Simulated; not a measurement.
# States layer by layer in three layers of 2H-MoS₂

The density of states of three layers of 2H-MoS₂, projected onto the atoms of each layer (LDA, 18 × 18 k-points in the plane). Symbols along the top name the layers, the dashed line is the valence edge. The brightest or darkest 1 % of values share one colour.

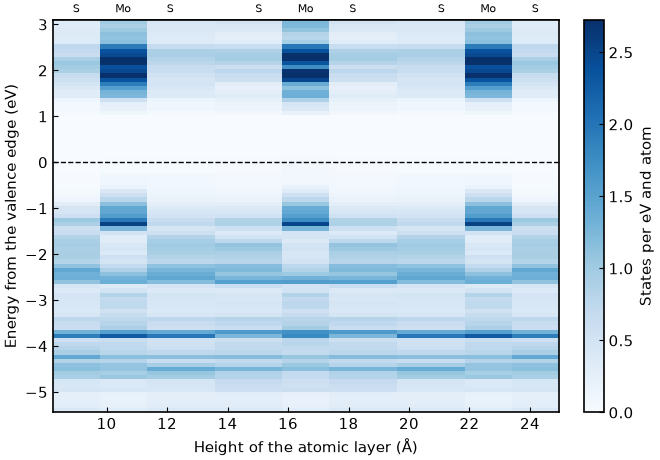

On this mesh of k-points the gap is 0.96 eV, and no layer has states in it. In the top 1 eV of the valence band the Mo layers at 10.6, 16.6 and 22.6 Å have the most states per atom (0.41 per eV), in the lowest 1 eV of the conduction band the Mo layers at 10.6, 16.6 and 22.6 Å (1.19). Only some of the empty bands were computed, so the map stops below the last of them and may lack states near its top.

The run (SCF, bands and DOS, LDA, MoS2, 9 atoms, k-mesh 18×18×1, cutoff 420 eV) took 1.8 min on 4 threads of Arm Neoverse N1, shared host.
